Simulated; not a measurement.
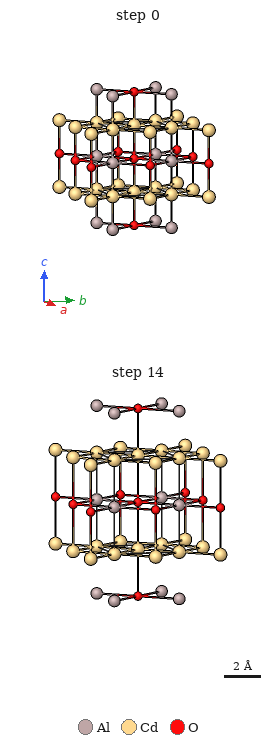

The structure of solid AlCd2O (a generated structure, set up in P4/mmm) (coarse preliminary run) before (top) and after (bottom) a relaxation, at one scale.

A ball-and-stick model of the cell of the calculation, seen slightly off an axis.

Computed with an electronic-structure code, DFT PBE, scalar-relativistic, plane waves, PAW. Settings: plane-wave cutoff 420 eV; k-point mesh 6 × 6 × 4; occupations gaussian; smearing width 0.1 eV; no spin polarisation; cell and atoms relaxed; force threshold 0.04 eV/Å; at most 70 steps.

### Summarise the run.

After 11 accepted moves (14 points after the start) the energy has fallen by 3055 meV per atom. All forces vanish by symmetry, so only the cell relaxes. Pressure: 163.91 GPa at the start and 0.03 GPa at the end. At 3 points the geometry stayed and the basis and grid were re-selected for the new cell (energy shift of 167 meV per atom at most each time). The atoms keep their places relative to the cell (all moves are under 0.005 Å). Cell: a = b 3.417 → 3.770 Å (+10.3 %), c 3.772 → 5.304 Å (+40.6 %). Volume +71.1 %. Near-neighbour distances that change, for instance: Cd–O 1.886 → 2.652 Å, Al–Cd 1.886 → 2.652 Å, Cd–Cd 2.416 → 2.666 Å, Al–O 2.416 → 2.666 Å. Near contacts open: Al–Cd (1.89 → 2.65 Å). The space group stays P4/mmm (No. 123). Cost: 45 s on 1 thread of Arm Neoverse V1, on a shared host, peak memory 0.36 GiB.

Limits of the set-up: the k-point mesh may be coarse for a cell with partly filled bands.
